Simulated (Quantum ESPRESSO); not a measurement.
# Zone-centre vibrations of LaAs

LaAs in the cubic space group F4̄3m, with a = 6.806 Å. The modes were computed with PBE in Quantum ESPRESSO (a plane-wave cutoff of 1497 eV and 6 × 6 × 6 k-points), at the computed lattice constants. Each line is drawn with a width of 4 cm⁻¹, chosen for the plot; the lines are those of transverse modes, and the longitudinal ones of polar modes lie higher.

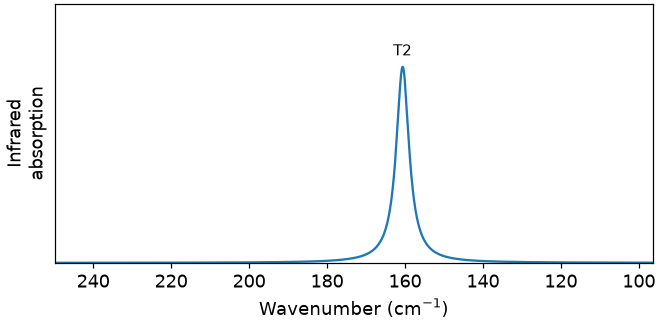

With two atoms in the primitive cell there are 3 optical modes. The two transverse ones lie at 160.6 cm⁻¹; the longitudinal one is lifted by its electric field.

This is a hypothetical crystal: its structure was drawn up for calculations, not measured.

Wall times in the study that this comes from, which may hold more runs than are used here (PBE, LaAs, 2 atoms, k-mesh 6×6×6, cutoff 110 Ry), on shared hosts:

| program | run | hardware | wall time |
| --- | --- | --- | --- |
| Quantum ESPRESSO's pw.x | SCF | 4 MPI ranks of Arm Neoverse V1 | 24 s |
| Quantum ESPRESSO's ph.x | phonons by linear response | 4 MPI ranks of Arm Neoverse V1 | 7.8 min |
| Quantum ESPRESSO's dynmat.x | zone-centre modes, IR and Raman | 1 thread of Arm Neoverse V1 | 0.46 s |

Each time is that of one step. Some steps read the files of earlier runs, which need not all be listed here.

[This study's Quantum ESPRESSO runs used version 7.5.]
